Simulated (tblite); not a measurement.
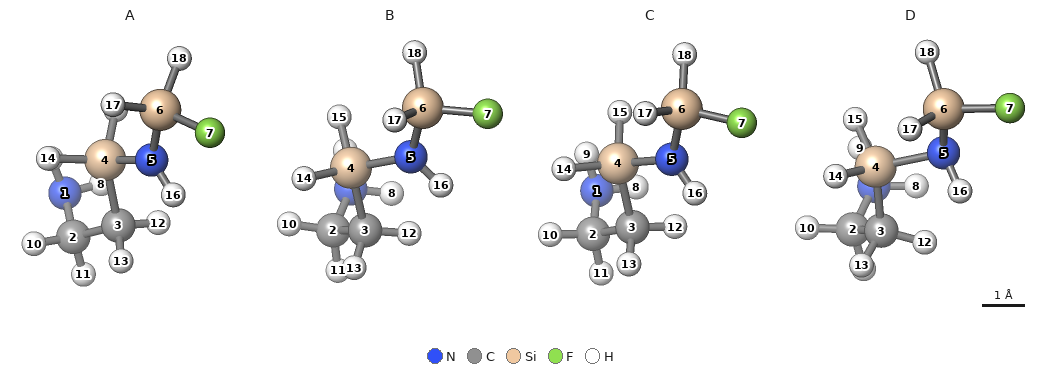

4 geometries from one relaxation of C2H11FN2Si2, in shuffled order. The picture is a ball-and-stick view, seen from a free direction.

Theory: GFN2-xTB geometry optimisation, gas phase in tblite 0.8.0. 

Order the frames from highest to lowest energy.

Answer. D, B, C, A. They are steps 0, 68, 111, 175, at +15.7 kcal/mol, +0.80 kcal/mol, +0.39 kcal/mol relative to the last. Over 175 geometry steps the energy falls by 15.7 kcal/mol. The largest move after the best rigid fit is that of H15, 1.03 Å. By element the largest moves are H 1.03 Å, F 0.98 Å, N 0.72 Å, C 0.48 Å, Si 0.34 Å. Some distances before and after: Si6–F7 1.703 → 1.609 Å, Si4–N5 1.798 → 1.730 Å, C3–Si4 1.836 → 1.898 Å, N5–H16 1.050 → 1.007 Å. Bond angles that change, for instance: Si4–N5–Si6 113.7° → 127.6°, Si4–N5–H16 106.3° → 117.0°, Si6–N5–H16 108.1° → 115.1°. Among other motions, groups turn about C3–Si4 by about 60°.

Timing: the GFN2-xTB geometry optimisation behind this (18 atoms in its input) needed 2.3 s of wall time on one thread of Arm Neoverse N1, with a peak memory of 0.18 GiB. The host was shared with other jobs, which can slow a run.
